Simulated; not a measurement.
# States layer by layer in Fe(100)-(3x1)-Cu, top site

The density of states of Fe(100)-(3x1)-Cu, top site, projected onto the atoms of each layer (LDA, 8 × 20 k-points in the plane). Symbols along the top name the layers, the dashed line is the Fermi level. The brightest or darkest 1 % of values share one colour.

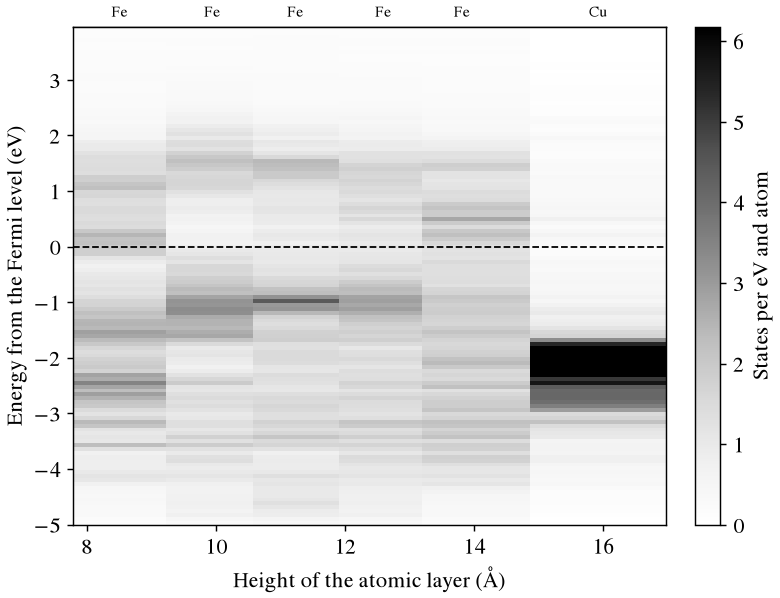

Within 1 eV of the Fermi level the Fe layer at 13.8 Å has the most states, 1.66 per eV and atom, and the Cu layer at 15.9 Å (one atom a cell, where full layers have three) the fewest, 0.41.

Unless a measurement is named, the values are calculated.

Cost of the run (SCF and DOS, LDA, spin-polarised, Fe15Cu, 16 atoms, k-mesh 8×20×1, cutoff 420 eV): 14 min of wall time on 4 threads of Intel Xeon Platinum 8559C (Emerald Rapids), shared host.
